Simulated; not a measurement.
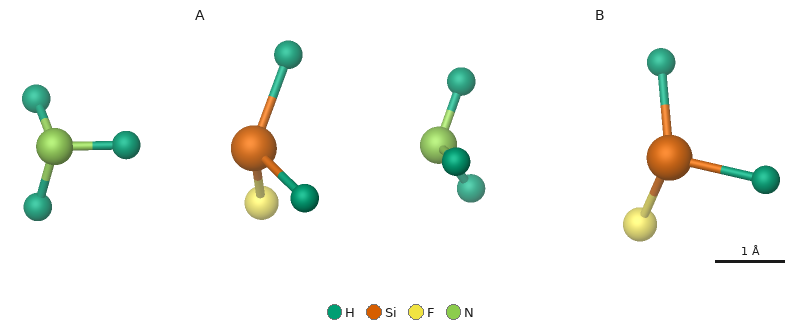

Two geometries of SiNH5F (multiplicity 2) (started from a transition state, displaced along its imaginary mode), drawn at one scale. One is the start of a relaxation, the other its converged end. A ball-and-stick model, seen face on.

The calculation used UKS PBE0-D4/def2-TZVP. (force threshold 0.005 eV/Å; at most 200 steps)

**Which of the two is the end point?**

Structure B is the relaxed one. The atom that moves furthest after the best rigid fit is an H atom (1.20 Å). By element the largest moves are H 1.20 Å, F 0.62 Å, N 0.45 Å, Si 0.36 Å. Among the contacts that change: H–Si 1.901 → 3.199 Å, H–N 1.056 → 1.012 Å, F–Si 1.597 → 1.608 Å, H–Si 1.479 → 1.490 Å. Bond angles that change, for instance: H–N–H 99.5° → 108.1°, H–N–H 104.4° → 108.1°, H–N–H 104.9° → 108.1°. After 27 accepted moves (29 points after the start) the energy has fallen by 11.3 kcal/mol. The largest force component goes from 2 to 0.0042 eV/Å. The line search rejected the trial steps at points 12, 17 of the run, counted from 0. Cost: 28 s on 4 threads of Intel Xeon 6975P-C, on a shared host.
